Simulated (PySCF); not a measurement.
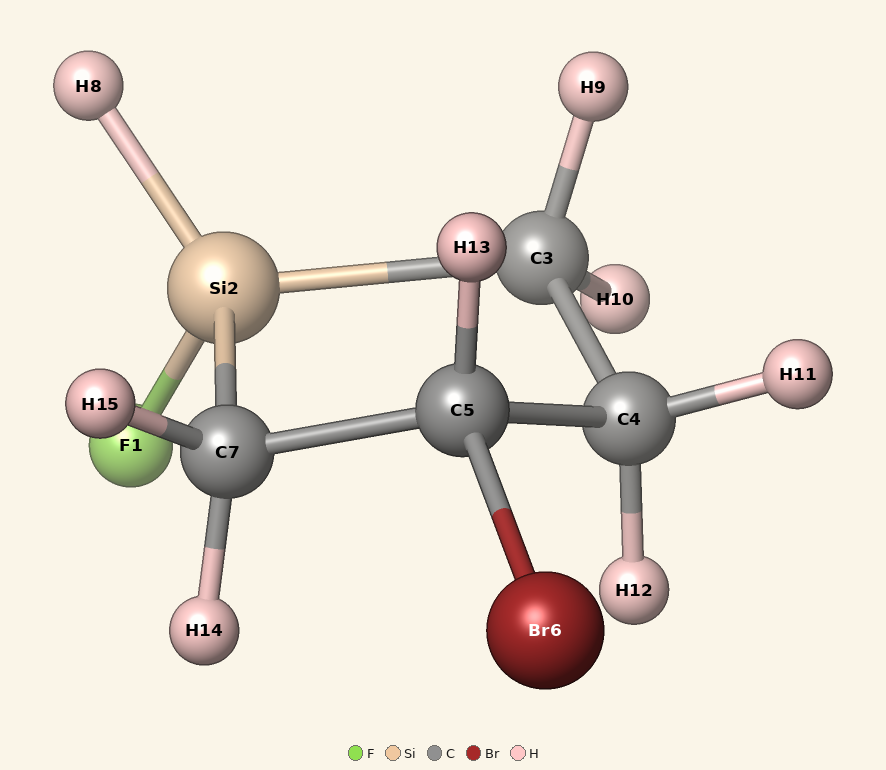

Depth is shown by fading: the farther an atom, the more it takes the colour of the background. Computed geometry: GFN2-xTB optimisation. No frequency run is at hand to confirm it as a minimum.

What is the conformation of the ring Si2–C3–C4–C5–C7?

It is a twist (half-chair). The Cremer–Pople amplitude Q is 0.44 Å.

Give the torsion angles round the ring, beginning with the bond from its second to its third atom.

−36°, 52°, −40°, 16°, 12°.

The TDDFT PBE0/def2-SVPD run behind this (15 atoms in its input) took 3.2 min on one thread of Intel Xeon at 2.5 GHz, with a peak memory of 0.93 GiB. The host was shared with other jobs, which can slow a run.
